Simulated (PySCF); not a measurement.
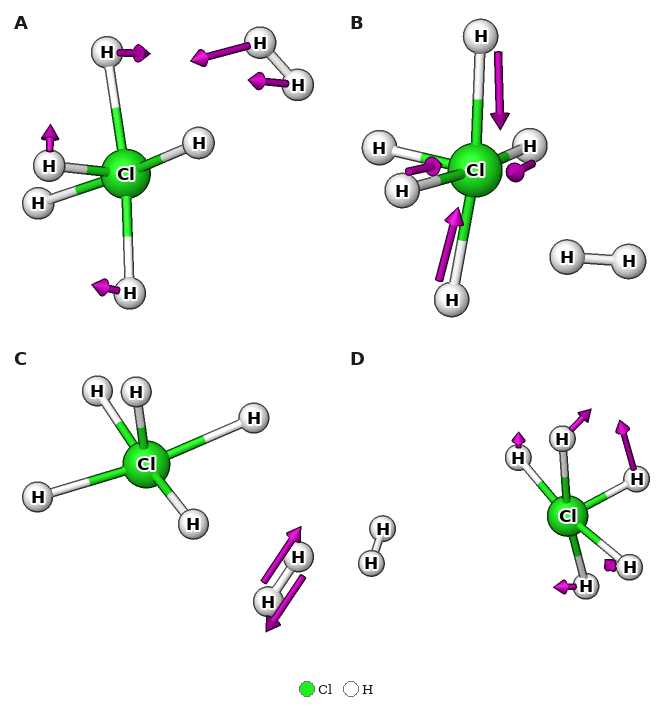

4 normal modes of one molecule or complex, as arrows. Harmonic vibrations computed with RKS-based PBE, Cl def2-TZVP, H def2-TZVP; non-relativistic; density fitting (PySCF 2.14.0) at a stationary point of the same level. It is a saddle point of order 1.

### Match the panels to the wavenumbers 161 cm⁻¹, 1117 cm⁻¹, 1390 cm⁻¹, 4276 cm⁻¹.

A: 161 cm⁻¹
B: 1390 cm⁻¹, in-phase stretching of 4 Cl–H bonds
C: 4276 cm⁻¹, H–H stretching
D: 1117 cm⁻¹

Timing: the PySCF run behind this (8 atoms in its input) took 65 s (wall time) on 4 threads (processor not recorded).
